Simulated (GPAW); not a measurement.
# Bands of InP along high-symmetry lines

A single layer of InP with a hexagonal cell, 0.5 Å from its lowest to its highest nuclei, with a = 4.130 Å in the plane. These bands were calculated in GPAW with the LDA functional (a plane-wave cutoff of 450 eV). Dots are the computed points. Zero is the top of the valence band.

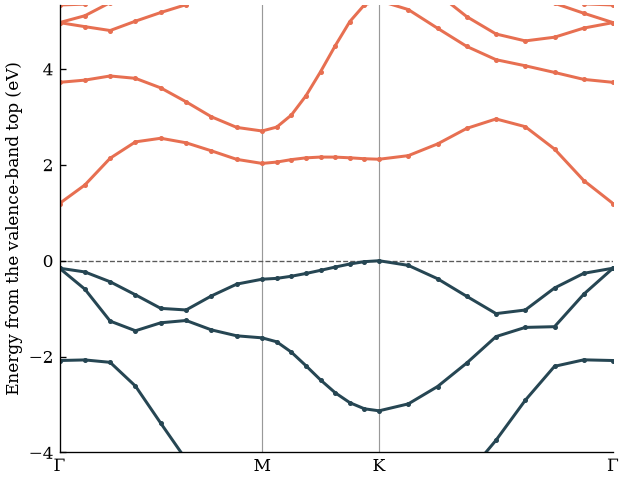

**Where on the path is the highest filled state?** At K.

**Where is the bottom of the conduction band?** At Γ.

**Is the gap on this path direct, and how large is it?** Indirect, 1.19 eV; the smallest vertical gap is 1.35 eV.

Gaps from LDA tend to fall short of measured ones, often by a third or more. Spin–orbit coupling is left out.

Measured cost of this study's runs, whether or not they are used above (GPAW, LDA, InP, 2 atoms, cutoff 450 eV), all on 8 MPI ranks of AMD EPYC 7R43 (Zen 3), shared host:

| run | k-mesh | wall time |
| --- | --- | --- |
| SCF | 9×9×1 | 6.9 s |
| bands | – | 9.5 s |

Each time is that of one step. Some steps read the files of earlier runs, which need not all be listed here.
